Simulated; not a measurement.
# Layer-resolved density of states of In₂Te₂ monolayer

The density of states of In₂Te₂ monolayer, projected onto the atoms of each layer (PBE-D3(BJ), 12 × 12 k-points in the plane). Symbols along the top name the layers, the dashed line is the valence edge. The brightest or darkest 1 % of values share one colour.

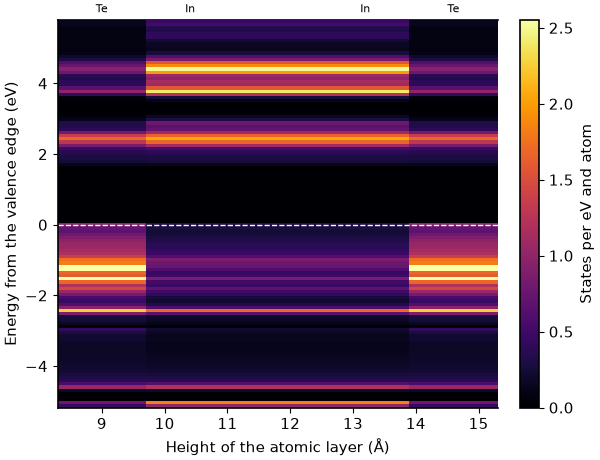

On this mesh of k-points the gap is 1.62 eV, and no layer has states in it. In the top 1 eV of the valence band the Te layers at 9.0 and 14.6 Å have the most states per atom (1.04 per eV), in the lowest 1 eV of the conduction band the In layers at 10.4 and 13.2 Å (0.80). Spin–orbit coupling is left out. Whether such a sheet can be made isn't tested here.

Values given without a source come from calculations.

Measured cost: 30 s on 2 threads of Arm Neoverse V1, shared host (SCF, bands and DOS, PBE-D3(BJ), InTe, 4 atoms, k-mesh 12×12×1, cutoff 420 eV).
